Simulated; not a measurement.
# KF (model cell, started as wurtzite): from the cell to its phonons, part 2 of 3

Task: relax KF (model cell, started as wurtzite), then find its harmonic phonons.

DFT r2SCAN, scalar-relativistic, plane waves, PAW; PAW set soft_1.

So far: Set-up; Bringing the structure to rest.

The structure was built from a prototype and need not be the compound's stable phase.

### 2. Bringing the structure to rest (continued)

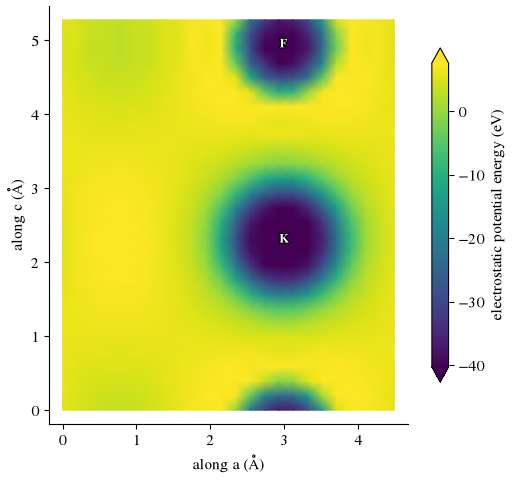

Electrostatic potential energy in the ac plane at fractional y = 0.333, with atoms of K and F within 0.2 Å of it. With pseudopotentials it is smooth inside the atoms' cores, unlike the true potential.

In this step the volume went from 25.45 to 23.00 Å³/atom.

### 3. Relaxation

The relaxation is repeated from its end on the same settings, as a check that it has come to rest.

File input.yaml:

```yaml
crystal:
  lattice:
    - [4.4861981936, -3.1132e-06, 0.0]
    - [-2.2430964007, 3.8851631587, 0.0]
    - [0.0, 0.0, 5.278005719]
  atoms:
    - { symbol: K, position: [0.3333333333, 0.6666666667, -0.0624767776] }
    - { symbol: K, position: [0.6666666667, 0.3333333333, 0.4375232224] }
    - { symbol: F, position: [0.3333333333, 0.6666666667, 0.4374767776] }
    - { symbol: F, position: [0.6666666667, 0.3333333333, 0.9374767776] }
kpoints:
  mp_grid: { grid: [6, 6, 4] }
hamiltonian:
  xc: r2scan
  pseudopotentials: { kind: paw, paw: { folder: soft_1 } }
scf:
  occupations: { method: gaussian, width: 0.02 }
output:
  forces: true
  stress: true
  eigenvalues: true
relax:
  adjacent_minimum: "off"
  f_tol: 0.005
  max_steps: 80
  cell: { stress_tol: 0.05 }
```

On the command line:

```console
$ dft run input.yaml --threads 4 --pin off --max-ram 10240MiB --backend cpu --events-out ev --progress --plain --runs-dir out
```

Numbers of over 12 decimals in the logs are rounded to 6 here.

Output:

```text
[...]
Crystal: 4 atoms, lattice volume = 91.994 Å³
Basis set: ecut = 500 eV, 2317 PW (Γ), exchange–correlation on 144×144×160 points (64 copies of the dense FFT grid, shifted against one another)
Bands: 20, of which v1, the nominal top of the filled ones, is band 16 counted from 1 (15 counted from 0)
Symmetry: 12 space group operations
[...]
cell:  # Å, volume = 91.9936 Å³
    - [4.486198, -3.113194060780434e-6, 0.0]
    - [-2.243096, 3.885163, 0.0]
    - [0.0, 0.0, 5.278005719]
  atoms:
    - { symbol: K, position: [0.333333, 0.666667, -0.0624767776] }
    - { symbol: K, position: [0.666667, 0.333333, 0.4375232224] }
    - { symbol: F, position: [0.333333, 0.666667, 0.4374767776] }
    - { symbol: F, position: [0.666667, 0.333333, 0.9374767776] }
[key lines of the parts left out:]
SCF converged after 4 iterations
Free energy (F): -4710.145125 eV
Fermi energy:    2.665035 eV
P = ⅓ Tr σ = -0.0233 GPa (-0.233 kbar)
```

It took 6.2 s on 4 threads of Arm Neoverse V1, shared host; peak memory 0.53 GiB.

Little changed from the start: no atom moved by 0.005 Å and no cell edge by 0.1 %.

This step gave:

| Item | Value |
| --- | --- |
| pressure | -0.02330 GPa |

In this step the volume went from 23.00 to 23.00 Å³/atom.

### 4. Tight relaxation

Phonons need a cell at rest on their own settings, so the relaxation is repeated with tight tolerances on forces and stress on the k mesh and occupations of the first response run.

Changes to input.yaml since step 3:

```diff
@@ -16,3 +16,3 @@
 scf:
-  occupations: { method: gaussian, width: 0.02 }
+  occupations: { method: fixed }
 output:
@@ -23,4 +23,4 @@
   adjacent_minimum: "off"
-  f_tol: 0.005
-  max_steps: 80
-  cell: { stress_tol: 0.05 }
+  f_tol: 0.001
+  max_steps: 60
+  cell: { stress_tol: 0.01 }
```

Output:

```text
[...]
Crystal: 4 atoms, lattice volume = 91.994 Å³
Basis set: ecut = 500 eV, 2317 PW (Γ), exchange–correlation on 144×144×160 points (64 copies of the dense FFT grid, shifted against one another)
Bands: 20, of which v1, the nominal top of the filled ones, is band 16 counted from 1 (15 counted from 0)
Symmetry: 12 space group operations
[...]
--- Relaxed structure (2 steps of the walk, 2 accepted, 1 SCFs on fresh bases) ---
[...]
cell:  # Å, volume = 91.9182 Å³
    - [4.485503, -3.112711352273075e-6, 0]
    - [-2.242749, 3.884561, 0]
    - [0, 0, 5.275319]
  atoms:
    - { symbol: K, position: [0.333333, 0.666667, -0.062494] }
    - { symbol: K, position: [0.666667, 0.333333, 0.437506] }
    - { symbol: F, position: [0.333333, 0.666667, 0.437494] }
    - { symbol: F, position: [0.666667, 0.333333, 0.937494] }
[key lines of the parts left out:]
SCF converged after 5 iterations
Free energy (F): -4710.145139 eV
Fermi energy:    -0.310753 eV
P = ⅓ Tr σ = 0.0002 GPa (0.002 kbar)
```

Elapsed: 8.7 s, on 4 threads; peak memory 0.53 GiB; 33 s of CPU time.

Little changed from the start: no atom moved by 0.005 Å and no cell edge by 0.1 %.

A gap read on the k-mesh alone can miss the band edges.

This step gave:

```yaml
pressure: 2.49e-4 GPa
gap_on_the_k_mesh: 5.963 eV
volume_per_atom: 22.98 Å³
direct_gap_on_mesh: 5.963 eV
```

The largest force component left is 0.11 meV/Å and the pressure is 0.000 GPa, within the tolerances set. The cell now holds 22.98 Å³/atom. Within 0.01 Å the structure now has space group P6_3/mmc, not the P6_3mc of the start.

### 5. Modes at Γ

The zone centre comes first: it holds the modes that light can see, as far as symmetry allows. The response to a homogeneous field gives the Born charges and the dielectric tensor.

input.yaml, the sections that differ from step 4:

```yaml
crystal:
  lattice:
    - [4.4855025974, -3.1127e-06, 0.0]
    - [-2.242748603, 3.8845607544, 0.0]
    - [0.0, 0.0, 5.2753189452]
  atoms:
    - { symbol: K, position: [0.3333333333, 0.6666666667, -0.0624943822] }
    - { symbol: K, position: [0.6666666667, 0.3333333333, 0.4375056178] }
    - { symbol: F, position: [0.3333333333, 0.6666666667, 0.4374943822] }
    - { symbol: F, position: [0.6666666667, 0.3333333333, 0.9374943822] }
output:
  eigenvalues: true
phonons:
  method: dfpt
  dielectric: true
  rigid_motions: translations
# kpoints, hamiltonian, scf: as in step 4
# relax: removed
```

Output:

```text
[...]
Crystal: 4 atoms, lattice volume = 91.918 Å³
Basis set: ecut = 500 eV, 2305 PW (Γ), exchange–correlation on 324×324×360 points (729 copies of the dense FFT grid, shifted against one another)
Bands: 20, of which v1, the nominal top of the filled ones, is band 16 counted from 1 (15 counted from 0)
Symmetry: 24 space group operations
k-points: 47 of 144 (irreducible under 2 space group operations, time reversal used)
[...]
SCF iter   1: F=—  HF=-4715.019486 eV  |F-HF|=—  |Δ(HF+E_count)|=         —  Δρ=1.51e-1  dr2=1.79e1  dr2_τ=3.87e-1  ethr=3.10e-3  ⟨swp⟩=4.2  Hψ=4188  notcnv=0  defer=63
[...]
SCF iter  10: F=-4710.145146 eV  HF=-4710.145146 eV  |F-HF|=1.00e-11  |Δ(HF+E_count)|=  7.80e-10  Δρ=2.05e-7  dr2=3.35e-11  dr2_τ=9.53e-12  ethr=1.00e-12  ⟨swp⟩=8.4  Hψ=7195  notcnv=0
SCF 1 converged in 10 iterations: F = -4710.145146 eV  dr2 = 3.35e-11
[...]
DFPT response loops at Γ: preconditioner auto → none (the input reference at scf.mixing.eps_inf says where Resta's filter doesn't serve); β = 0.50; Broyden in place of MSR1
SCF converged after 10 iterations
Free energy (F): -4710.145146 eV
[...]
Internal energy: -4710.145146 eV  (E = F + TS)
E sigma→0 (E₀):  -4710.145146 eV
Fermi energy:    -0.310811 eV
[...]
--- Band table (eV; the first three rows and the last of 47) ---
  k-point 0: bands = [... 12 lower, -0.6044, -0.6044, -0.4530, -0.3108, 5.6525, 10.4321, 10.9705, 10.9705]
  k-point 1: bands = [... 12 lower, -0.6214, -0.6192, -0.6192, -0.5485, 6.1147, 8.9035, 11.0433, 11.0433]
  k-point 2: bands = [... 12 lower, -0.6370, -0.6370, -0.6370, -0.6370, 7.2774, 7.2774, 11.4236, 11.4236]
  k-point 46: bands = [... 12 lower, -0.5561, -0.5300, -0.4978, -0.4353, 7.5896, 8.7536, 10.2636, 10.8929]
--- Phonons (Γ-DFPT): 4 representative perturbations + reference, on 47 of 144 k-points (Σ response iterations 24) ---
  k mesh reduced under 2 symmetry operations, with k and −k counted as one. Each operation leaves every solved perturbation unchanged. A smaller set is not considered because the functional reads the kinetic-energy density
  ASR residual: 2.706e-4 → 0.000e0 eV/Å²; symmetrization residual: 8.360e-5 eV/Å²
  ASR residual per site (eV/Å²): 2.71e-4 2.71e-4 1.88e-4 1.88e-4
  Γ frequencies (cm⁻¹): 0.00 0.00 0.00 87.34 87.34 153.36 202.19 212.77 212.77 214.73 214.73 217.65
  ε∞ (high-frequency dielectric tensor):
        1.743914    -0.000000     0.000000
       -0.000000     1.743914     0.000000
        0.000000     0.000000     1.777715
  ε⁰ (static dielectric tensor: ions relaxed, cell fixed):
        3.788833    -0.000000    -0.000000
       -0.000000     3.788833     0.000000
       -0.000000     0.000000     4.489575
  ε⁰ − ε∞ (ionic part):
        2.044919    -0.000000    -0.000000
       -0.000000     2.044919     0.000000
       -0.000000     0.000000     2.711860
  softest optical mode at Γ: 87.34 cm⁻¹; the repairs (sum rule, projections) moved no ω² at Γ by more than (4.13 cm⁻¹)²
  Born effective charges Z* (e; rows j = field, columns β = displacement):
    site 0:
         1.06112   -0.00000    0.00000
        -0.00000    1.06112    0.00000
         0.00000    0.00000    1.15059
    site 1:
         1.06112   -0.00000    0.00000
        -0.00000    1.06112    0.00000
         0.00000    0.00000    1.15059
    site 2:
        -1.06112    0.00000    0.00000
         0.00000   -1.06112    0.00000
         0.00000    0.00000   -1.15059
    site 3:
        -1.06112    0.00000    0.00000
         0.00000   -1.06112    0.00000
         0.00000    0.00000   -1.15059
  Z* charge neutrality: 4.161e-5 e pre-enforcement
  k-mesh period / interband length: 21.1 Å / 0.90 Å = 23.47 at k = (0.0000, 0.0000, 0.0000), direct gap 5.963 eV — 14 or more, which is no proof of convergence
  optical modes at Γ without the LO–TO term, one row a degenerate level:
      ω (cm⁻¹)  modes    IR ((D/Å)²/amu)
         87.34      2             0.0000
        153.36      1             0.0000
        202.19      1             4.7776
        212.77      2             0.0000
        214.73      2             8.1270
        217.65      1             0.0000
  optical modes at Γ + LO–TO along q̂ = [1.0000, 0.0000, 0.0000]:
      ω (cm⁻¹)  modes    IR ((D/Å)²/amu)
         87.34      2             0.0000
        153.36      1             0.0000
        202.19      1             4.7776
        212.77      2             0.0000
        214.73      1             4.0635
        217.65      1             0.0000
        316.51      1             4.0635
  optical modes at Γ + LO–TO along q̂ = [0.0000, 1.0000, 0.0000]:
      ω (cm⁻¹)  modes    IR ((D/Å)²/amu)
         87.34      2             0.0000
        153.36      1             0.0000
        202.19      1             4.7776
        212.77      2             0.0000
        214.73      1             4.0635
        217.65      1             0.0000
        316.51      1             4.0635
  optical modes at Γ + LO–TO along q̂ = [0.0000, 0.0000, 1.0000]:
      ω (cm⁻¹)  modes    IR ((D/Å)²/amu)
         87.34      2             0.0000
        153.36      1             0.0000
        212.77      2             0.0000
        214.73      2             8.1270
        217.65      1             0.0000
        321.31      1             4.7776
```

Run time: 1.7 min. Hardware: 4 threads; peak memory 8 GiB; 6.6 min of CPU time.

The column dr2 measures how far the density is from self-consistency, as an energy; F and HF (Harris–Foulkes) agree once it is small.

This step gave:

```
sum-rule residual before enforcement                    : 2.71e-4 eV/Å²
miss of the charge sum rule                             : 4.16e-5 e
point group                                             : 6/mmm
highest optical mode at the zone centre (no LO-TO term) : 217.7 cm⁻¹
lowest optical zone-centre mode                         : 87.34 cm⁻¹
mean high-frequency dielectric constant                 : 1.755
largest Born charge (third of the trace)                : 1.091 e
mean static dielectric constant                         : 4.022
top of the zone-centre spectrum with the field          : 321.3 cm⁻¹
```

Without the LO-TO term. Patterns of degenerate modes are one choice out of their space. The modes at Γ (shares of kinetic energy by element, %):

| mode | frequency (cm⁻¹) | symmetry | K % | F % |
| --- | --- | --- | --- | --- |
| 1 | 0.0 | acoustic | 67 | 33 |
| 2 | 0.0 | acoustic | 67 | 33 |
| 3 | 0.0 | acoustic | 67 | 33 |
| 4 | 87.3 | E2g | 68 | 32 |
| 5 | 87.3 | E2g | 68 | 32 |
| 6 | 153.4 | B1g | 74 | 26 |
| 7 | 202.2 | A2u | 33 | 67 |
| 8 | 212.8 | E2g | 32 | 68 |
| 9 | 212.8 | E2g | 32 | 68 |
| 10 | 214.7 | E1u | 33 | 67 |
| 11 | 214.7 | E1u | 33 | 67 |
| 12 | 217.7 | B1g | 26 | 74 |

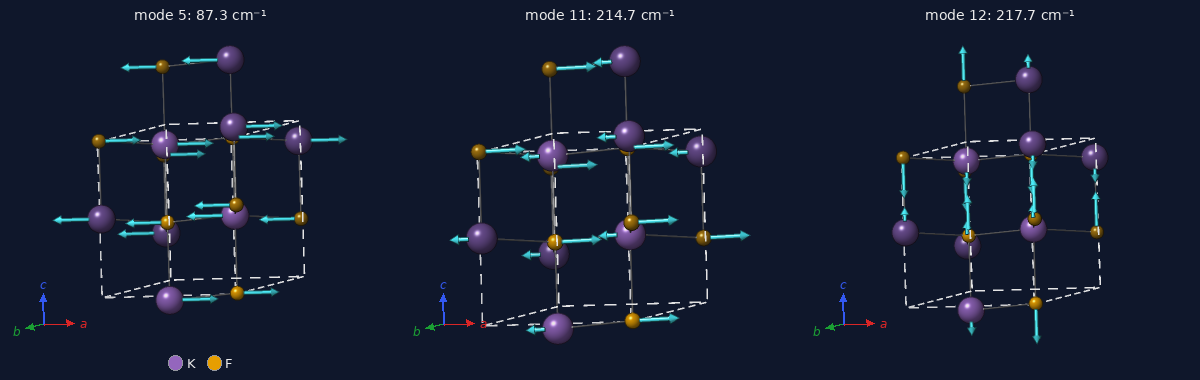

Displacement patterns of modes 5, 11 and 12 at Γ; arrows are exaggerated. Some periodic images of atoms are drawn too.

Optical modes at the zone centre, without and with the macroscopic field of the longitudinal modes; each column is sorted by frequency, so a row need not hold one and the same mode. Modes with and without the field, by row:

```
rank among optical modes  no field (cm⁻¹)  q along (1, 0, 0) (cm⁻¹)  q along (0, 0, 1) (cm⁻¹)
                       1             87.3                      87.3                      87.3
                       2             87.3                      87.3                      87.3
                       3            153.4                     153.4                     153.4
                       4            202.2                     202.2                     212.8
                       5            212.8                     212.8                     212.8
                       6            212.8                     212.8                     214.7
                       7            214.7                     214.7                     214.7
                       8            214.7                     217.7                     217.7
                       9            217.7                     316.5                     321.3
```

Born charge (rows field, columns displacement) (e), principal values of the symmetric part by kind of site:

```csv
atom,atoms with these values,low,middle,high,mean
K1,2,1.06,1.06,1.15,1.09
F3,2,-1.15,-1.06,-1.06,-1.09
```

In full for F3:

```
-1.06  0.00  0.00
 0.00 -1.06  0.00
 0.00  0.00 -1.15
```

High-frequency dielectric tensor:

```
1.74 0.00 0.00
0.00 1.74 0.00
0.00 0.00 1.78
```

Static dielectric tensor (ions relaxed, fixed cell):

```
3.79 0.00 0.00
0.00 3.79 0.00
0.00 0.00 4.49
```

Transverse modes. Lines of the infrared spectrum (strongest = 100):

| position (cm⁻¹) | label | relative intensity |
| --- | --- | --- |
| 87 | E2g | 0.0 |
| 153 | B1g | 0.0 |
| 202 | A2u | 59 |
| 213 | E2g | 0.0 |
| 215 | E1u | 100 |
| 218 | B1g | 0.0 |

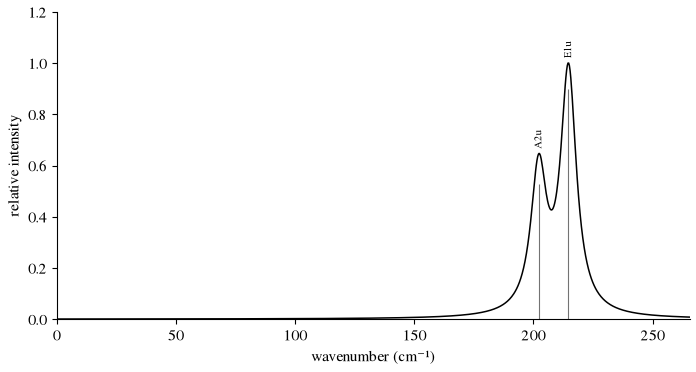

The infrared spectrum, broadened with Lorentzians of width 8 cm⁻¹; bars mark the lines.

Before it was imposed, the acoustic sum rule was missed by 2.7e-4 eV/Å² and the charge sum rule by 4.2e-5 e. Small misses are needed for a sound result but don't prove that mesh and cutoff are converged. The lowest optical mode is real, 87.3 cm⁻¹.

(Continued in part 3 of 3.)

[Logs are printed without paths, hosts, clocks, repeated set-up lines and the standing remarks that a program may print on its own settings, such as how far it seeks lower states.]

[Hosts, paths, dates, database ids (printed as entryN), source tags and the programs' standing remarks are cut or masked in the printed files.]
